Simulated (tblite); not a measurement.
# C₂H₈FSi₂: geometry relaxation (part 2 of 2)

C₂H₈FSi₂, multiplicity 2; GFN2-xTB geometry optimisation, gas phase (tblite 0.8.0). 

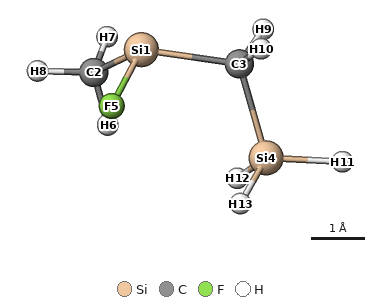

The geometry at step 120 of the log (ball-and-stick view, seen at a tilt; atoms are numbered from 1 in the order of the input).

**Trajectory as extended XYZ, continued**
```
13
Properties=species:S:1:pos:R:3:forces:R:3 step=78 energy=-449.98063
Si   -1.1770   -1.4590   -0.4752   -0.0130   0.0090   0.0020
C    -1.3201   -0.5700   -2.1458    0.0240  -0.0100  -0.0080
C    -0.0946   -0.5777    0.8093    0.0150  -0.0120   0.0230
Si    1.7860   -0.7317    0.5056   -0.0050   0.0270   0.0070
F    -0.4068   -2.8693   -0.8005   -0.0060  -0.0150  -0.0210
H    -0.3351   -0.4373   -2.5924   -0.0110  -0.0120   0.0310
H    -1.7709    0.4096   -2.0263    0.0010   0.0100  -0.0260
H    -1.9273   -1.1352   -2.8459   -0.0020   0.0000  -0.0060
H    -0.3829    0.4736    0.8410    0.0230  -0.0210  -0.0050
H    -0.3023   -0.9766    1.8020   -0.0110   0.0110   0.0180
H     2.4586    0.1856    1.4319    0.0130  -0.0140  -0.0070
H     2.1116   -0.3454   -0.8705   -0.0210   0.0150  -0.0010
H     2.2114   -2.1066    0.7584   -0.0070   0.0110  -0.0070
13
Properties=species:S:1:pos:R:3:forces:R:3 step=84 energy=-449.98212
Si   -1.1781   -1.4645   -0.4702    0.0020  -0.0060  -0.0010
C    -1.3182   -0.5735   -2.1412   -0.0070  -0.0040   0.0050
C    -0.0947   -0.5802    0.8144   -0.0120   0.0100  -0.0130
Si    1.7837   -0.7287    0.5062    0.0020  -0.0260  -0.0190
F    -0.4058   -2.8730   -0.8055   -0.0200   0.0120  -0.0060
H    -0.3283   -0.4352   -2.5724    0.0130  -0.0030  -0.0040
H    -1.7770    0.4037   -2.0300    0.0110   0.0050  -0.0010
H    -1.9140   -1.1396   -2.8508    0.0130  -0.0170   0.0110
H    -0.3750    0.4726    0.8251   -0.0170   0.0250   0.0110
H    -0.3117   -0.9581    1.8130    0.0100  -0.0110   0.0060
H     2.4745    0.1689    1.4363    0.0060   0.0050   0.0080
H     2.0945   -0.3233   -0.8685   -0.0130   0.0140   0.0060
H     2.2006   -2.1093    0.7351    0.0120  -0.0050  -0.0040
13
Properties=species:S:1:pos:R:3:forces:R:3 step=90 energy=-449.98319
Si   -1.1817   -1.4596   -0.4646   -0.0150   0.0030   0.0120
C    -1.3080   -0.5747   -2.1381    0.0120   0.0050  -0.0050
C    -0.0998   -0.5791    0.8239   -0.0020  -0.0050   0.0040
Si    1.7764   -0.7297    0.5001   -0.0050   0.0230   0.0070
F    -0.4159   -2.8680   -0.8136   -0.0090   0.0000   0.0200
H    -0.3147   -0.4490   -2.5641    0.0350  -0.0020  -0.0100
H    -1.7566    0.4082   -2.0410   -0.0160  -0.0050   0.0020
H    -1.8998   -1.1475   -2.8448   -0.0160   0.0020  -0.0100
H    -0.3815    0.4742    0.8420   -0.0030  -0.0110   0.0070
H    -0.3120   -0.9644    1.8212    0.0090  -0.0020  -0.0070
H     2.4791    0.1651    1.4247   -0.0010   0.0010   0.0090
H     2.0610   -0.3075   -0.8741    0.0090   0.0030  -0.0130
H     2.2039   -2.1081    0.7199    0.0010  -0.0100  -0.0150
13
Properties=species:S:1:pos:R:3:forces:R:3 step=96 energy=-449.98426
Si   -1.1960   -1.4564   -0.4571    0.0360   0.0080  -0.0230
C    -1.2838   -0.5746   -2.1366    0.0160  -0.0400   0.0190
C    -0.1085   -0.5859    0.8348    0.0050  -0.0110  -0.0310
Si    1.7651   -0.7188    0.4861    0.0040  -0.0080  -0.0100
F    -0.4462   -2.8753   -0.7983   -0.0110  -0.0090   0.0330
H    -0.2840   -0.4721   -2.5594   -0.0530   0.0080   0.0370
H    -1.7191    0.4131   -2.0379    0.0160   0.0470  -0.0260
H    -1.8871   -1.1348   -2.8435   -0.0020  -0.0100  -0.0240
H    -0.3985    0.4644    0.8679    0.0030   0.0000   0.0130
H    -0.3058   -0.9852    1.8288   -0.0020  -0.0120   0.0080
H     2.4727    0.1775    1.4050   -0.0020   0.0090   0.0050
H     2.0296   -0.2979   -0.8937    0.0050   0.0100   0.0120
H     2.2123   -2.0941    0.6955   -0.0150   0.0080  -0.0130
13
Properties=species:S:1:pos:R:3:forces:R:3 step=102 energy=-449.98686
Si   -1.2154   -1.4465   -0.4466   -0.0510   0.0120   0.0110
C    -1.2441   -0.5767   -2.1326   -0.0140   0.0260  -0.0250
C    -0.1226   -0.6041    0.8555    0.0220   0.0170   0.0260
Si    1.7436   -0.6961    0.4588    0.0150   0.0030  -0.0050
F    -0.5131   -2.8970   -0.7464    0.0050  -0.0200   0.0060
H    -0.2329   -0.5225   -2.5328    0.0010  -0.0120  -0.0150
H    -1.6269    0.4367   -2.0552    0.0000  -0.0340   0.0070
H    -1.8590   -1.1120   -2.8505    0.0200   0.0080   0.0180
H    -0.4275    0.4396    0.9347    0.0090  -0.0010   0.0000
H    -0.2916   -1.0413    1.8400   -0.0050  -0.0130  -0.0340
H     2.4575    0.2134    1.3617   -0.0090  -0.0250  -0.0080
H     1.9648   -0.2665   -0.9258    0.0090   0.0310   0.0040
H     2.2179   -2.0672    0.6305   -0.0030   0.0090   0.0140
13
Properties=species:S:1:pos:R:3:forces:R:3 step=108 energy=-449.98869
Si   -1.2395   -1.4416   -0.4343    0.0560   0.0030  -0.0160
C    -1.2283   -0.5839   -2.1277   -0.0220   0.0040  -0.0090
C    -0.1237   -0.6013    0.8524   -0.0360  -0.0160  -0.0080
Si    1.7387   -0.6875    0.4386   -0.0120   0.0030   0.0090
F    -0.5545   -2.9096   -0.7050   -0.0340   0.0310   0.0040
H    -0.2075   -0.5373   -2.5029    0.0010  -0.0030  -0.0160
H    -1.6090    0.4313   -2.0630    0.0050  -0.0410  -0.0050
H    -1.8265   -1.1216   -2.8574    0.0030   0.0090   0.0150
H    -0.4291    0.4408    0.9456    0.0080  -0.0010   0.0090
H    -0.2835   -1.0530    1.8307    0.0080   0.0010   0.0240
H     2.4589    0.1875    1.3687    0.0040  -0.0110   0.0050
H     1.9489   -0.1983   -0.9282    0.0160  -0.0020   0.0060
H     2.2057   -2.0656    0.5739    0.0020   0.0210  -0.0180
13
Properties=species:S:1:pos:R:3:forces:R:3 step=114 energy=-449.99114
Si   -1.2551   -1.4084   -0.4270   -0.0430   0.0310   0.0540
C    -1.2035   -0.5966   -2.1400    0.0270  -0.0470   0.0150
C    -0.1311   -0.5997    0.8683    0.0920   0.0120  -0.0050
Si    1.7264   -0.6687    0.4213    0.0220   0.0080  -0.0010
F    -0.6291   -2.9071   -0.6403    0.0100  -0.0490  -0.0330
H    -0.1745   -0.5669   -2.4973   -0.0420   0.0250  -0.0130
H    -1.5871    0.4170   -2.1073    0.0250   0.0250  -0.0230
H    -1.7914   -1.1539   -2.8615   -0.0120  -0.0130  -0.0240
H    -0.4294    0.4393    1.0018   -0.0190   0.0010   0.0150
H    -0.2665   -1.0867    1.8337   -0.0270   0.0130   0.0010
H     2.4745    0.1457    1.3850   -0.0190  -0.0150   0.0020
H     1.9268   -0.0998   -0.9188   -0.0070  -0.0270   0.0410
H     2.1907   -2.0544    0.4736   -0.0080   0.0360  -0.0280
13
Properties=species:S:1:pos:R:3:forces:R:3 step=120 energy=-449.99442
Si   -1.2692   -1.3714   -0.4082    0.0000  -0.0150  -0.0250
C    -1.1895   -0.6220   -2.1510    0.0090   0.0100  -0.0080
C    -0.1223   -0.5845    0.8835   -0.0100   0.0140   0.0200
Si    1.7264   -0.6541    0.4133    0.0270   0.0060   0.0090
F    -0.7007   -2.9006   -0.5924   -0.0050   0.0190  -0.0020
H    -0.1560   -0.5771   -2.4921   -0.0080  -0.0150   0.0180
H    -1.5921    0.3853   -2.1714    0.0020   0.0050   0.0000
H    -1.7476   -1.2184   -2.8665   -0.0080  -0.0080   0.0260
H    -0.4161    0.4530    1.0432   -0.0030  -0.0130  -0.0110
H    -0.2577   -1.0887    1.8411    0.0030   0.0060  -0.0200
H     2.5047    0.0598    1.4308   -0.0160  -0.0180   0.0060
H     1.9128    0.0272   -0.8737    0.0040  -0.0220   0.0060
H     2.1578   -2.0485    0.3348    0.0060   0.0320  -0.0190
13
Properties=species:S:1:pos:R:3:forces:R:3 step=126 energy=-449.99553
Si   -1.2791   -1.3490   -0.4005   -0.0010   0.0000   0.0080
C    -1.1795   -0.6345   -2.1556   -0.0050  -0.0120   0.0130
C    -0.1186   -0.5746    0.8875   -0.0160  -0.0140  -0.0210
Si    1.7280   -0.6398    0.4082   -0.0050  -0.0020  -0.0110
F    -0.7557   -2.8966   -0.5609    0.0090   0.0190   0.0020
H    -0.1421   -0.5943   -2.4835   -0.0030  -0.0020   0.0030
H    -1.5901    0.3683   -2.2073    0.0130   0.0020  -0.0050
H    -1.7260   -1.2575   -2.8567   -0.0090   0.0040  -0.0110
H    -0.4102    0.4606    1.0618   -0.0040  -0.0040   0.0010
H    -0.2504   -1.0940    1.8367    0.0060   0.0110   0.0110
H     2.5128    0.0019    1.4664   -0.0020  -0.0030  -0.0010
H     1.9154    0.0990   -0.8462    0.0060   0.0030   0.0130
H     2.1460   -2.0293    0.2416    0.0110  -0.0010  -0.0030
13
Properties=species:S:1:pos:R:3:forces:R:3 step=132 energy=-449.99595
Si   -1.2906   -1.3434   -0.3946    0.0060   0.0020  -0.0030
C    -1.1751   -0.6411   -2.1535    0.0000   0.0030  -0.0050
C    -0.1218   -0.5745    0.8875    0.0100   0.0050   0.0050
Si    1.7241   -0.6363    0.4013   -0.0060  -0.0010  -0.0050
F    -0.7710   -2.8922   -0.5462    0.0050  -0.0120  -0.0010
H    -0.1339   -0.6084   -2.4700    0.0010  -0.0110  -0.0040
H    -1.5770    0.3643   -2.2182    0.0010   0.0050   0.0070
H    -1.7177   -1.2648   -2.8572   -0.0070   0.0010  -0.0010
H    -0.4114    0.4605    1.0663    0.0000   0.0010   0.0030
H    -0.2458   -1.0945    1.8376   -0.0060   0.0040   0.0000
H     2.5112   -0.0199    1.4729   -0.0030  -0.0040   0.0010
H     1.9142    0.1308   -0.8349   -0.0010   0.0070   0.0020
H     2.1453   -2.0205    0.2005   -0.0010  -0.0010   0.0010
13
Properties=species:S:1:pos:R:3:forces:R:3 step=138 energy=-449.99619
Si   -1.2887   -1.3461   -0.3928   -0.0070  -0.0080   0.0000
C    -1.1743   -0.6455   -2.1525    0.0020   0.0000   0.0010
C    -0.1228   -0.5696    0.8877   -0.0040  -0.0010  -0.0030
Si    1.7214   -0.6369    0.3972    0.0000   0.0070   0.0160
F    -0.7637   -2.8941   -0.5415    0.0020   0.0010   0.0010
H    -0.1329   -0.6181   -2.4688   -0.0010   0.0000  -0.0090
H    -1.5725    0.3618   -2.2136    0.0100   0.0000  -0.0030
H    -1.7197   -1.2654   -2.8576   -0.0080   0.0030   0.0100
H    -0.4105    0.4668    1.0614   -0.0030   0.0010  -0.0090
H    -0.2496   -1.0828    1.8410    0.0070  -0.0060  -0.0050
H     2.5074   -0.0408    1.4801    0.0120   0.0040   0.0080
H     1.9162    0.1491   -0.8261   -0.0040   0.0050  -0.0030
H     2.1402   -2.0184    0.1769   -0.0050  -0.0080  -0.0030
13
Properties=species:S:1:pos:R:3:forces:R:3 step=144 energy=-449.99693
Si   -1.2889   -1.3497   -0.3931    0.0200   0.0160   0.0200
C    -1.1696   -0.6574   -2.1566   -0.0060  -0.0060   0.0100
C    -0.1251   -0.5683    0.8894   -0.0060  -0.0080  -0.0310
Si    1.7189   -0.6235    0.4010    0.0270  -0.0070  -0.0320
F    -0.7740   -2.9027   -0.5306    0.0020   0.0250   0.0000
H    -0.1333   -0.6758   -2.4916   -0.0210  -0.0150  -0.0040
H    -1.5241    0.3665   -2.2163    0.0090  -0.0060   0.0150
H    -1.7578   -1.2543   -2.8474    0.0190   0.0060  -0.0040
H    -0.4132    0.4685    1.0587   -0.0250   0.0010   0.0040
H    -0.2490   -1.0796    1.8440   -0.0080  -0.0060  -0.0080
H     2.5140   -0.0765    1.5017    0.0090   0.0150   0.0270
H     1.9162    0.2079   -0.7923   -0.0110   0.0000   0.0030
H     2.1366   -1.9952    0.1242   -0.0090  -0.0160  -0.0010
13
Properties=species:S:1:pos:R:3:forces:R:3 step=150 energy=-449.99793
Si   -1.2857   -1.3580   -0.3942   -0.0080   0.0050   0.0210
C    -1.1612   -0.6644   -2.1550   -0.0030   0.0040  -0.0090
C    -0.1299   -0.5721    0.8890    0.0190   0.0110   0.0070
Si    1.7169   -0.6122    0.3981   -0.0360   0.0110   0.0070
F    -0.7661   -2.9088   -0.5219    0.0070  -0.0080  -0.0130
H    -0.1368   -0.7439   -2.5145    0.0140  -0.0080   0.0070
H    -1.4520    0.3801   -2.1959    0.0010  -0.0030   0.0030
H    -1.7967   -1.2159   -2.8405   -0.0120  -0.0020  -0.0120
H    -0.4334    0.4609    1.0598    0.0170  -0.0180   0.0150
H    -0.2515   -1.0891    1.8418    0.0040   0.0140  -0.0250
H     2.5141   -0.0766    1.5043   -0.0030   0.0050   0.0110
H     1.8975    0.2401   -0.7823    0.0040  -0.0040  -0.0070
H     2.1353   -1.9801    0.1027   -0.0030  -0.0060  -0.0040
13
Properties=species:S:1:pos:R:3:forces:R:3 step=156 energy=-449.99859
Si   -1.2915   -1.3566   -0.3938    0.0100  -0.0040  -0.0070
C    -1.1510   -0.6703   -2.1573    0.0040  -0.0110   0.0050
C    -0.1347   -0.5774    0.8932    0.0060  -0.0060   0.0070
Si    1.7083   -0.5975    0.3934   -0.0030   0.0080   0.0020
F    -0.7707   -2.9084   -0.5171   -0.0080   0.0070  -0.0070
H    -0.1362   -0.8127   -2.5260   -0.0030   0.0010   0.0020
H    -1.3769    0.3903   -2.1896    0.0010   0.0010  -0.0060
H    -1.8264   -1.1782   -2.8390    0.0000   0.0040   0.0070
H    -0.4449    0.4479    1.0923    0.0090  -0.0020  -0.0070
H    -0.2443   -1.1165    1.8339   -0.0040  -0.0050   0.0150
H     2.5056   -0.0592    1.4995   -0.0110  -0.0020  -0.0030
H     1.8755    0.2586   -0.7855    0.0070   0.0080  -0.0110
H     2.1380   -1.9602    0.0875   -0.0060   0.0010   0.0030
13
Properties=species:S:1:pos:R:3:forces:R:3 step=162 energy=-449.99879
Si   -1.2939   -1.3542   -0.3924   -0.0010  -0.0010  -0.0030
C    -1.1448   -0.6724   -2.1566   -0.0010  -0.0010  -0.0020
C    -0.1345   -0.5830    0.8971   -0.0020   0.0020   0.0020
Si    1.7061   -0.5901    0.3896   -0.0050  -0.0010   0.0030
F    -0.7870   -2.9098   -0.5195    0.0000  -0.0020   0.0010
H    -0.1335   -0.8341   -2.5263   -0.0030   0.0010  -0.0020
H    -1.3517    0.3921   -2.1916    0.0020  -0.0010  -0.0010
H    -1.8309   -1.1692   -2.8358    0.0030   0.0020   0.0050
H    -0.4457    0.4407    1.1023    0.0000   0.0020  -0.0010
H    -0.2412   -1.1275    1.8355    0.0040  -0.0010  -0.0010
H     2.5001   -0.0510    1.4969    0.0000   0.0010  -0.0010
H     1.8691    0.2694   -0.7880    0.0000   0.0020   0.0000
H     2.1386   -1.9508    0.0801    0.0020  -0.0040   0.0000
```

The run was set up as follows.

**Input file**
```
{"job": {"kind": "relax", "xc": "GFN2-xTB", "basis": "xTB"}, "charge": 0, "multiplicity": 2}
Si    -1.067287    -1.472448    -0.544757
C     -1.036262    -0.464920    -2.089541
C     -0.106257    -0.796479     0.889714
Si     1.624745    -0.574048     0.411834
F     -0.968760    -3.138613    -0.768679
H     -0.266287    -0.782874    -2.717817
H     -0.908423     0.543008    -1.847700
H     -1.948178    -0.605151    -2.585323
H     -0.527672     0.144237     1.134492
H     -0.192327    -1.433841     1.678785
H      2.058569     0.722190     0.767574
H      1.766817    -0.726513    -1.004421
H      2.421911    -1.554627     1.067251
```

The first line tells a small driver script what to run in tblite; the rest is the geometry in Å.

Launch command:
```bash
OMP_NUM_THREADS=1 python <driver script> task.json out
```

**Key numbers**

```csv
quantity,value
outcome,converged
total energy,−449.9988 eV
hardware,"1 CPU thread, shared host"
wall time,3.1 s
peak memory,0.18 GiB
```

Hardware: one thread of Arm Neoverse V1. The machine was shared with other jobs.
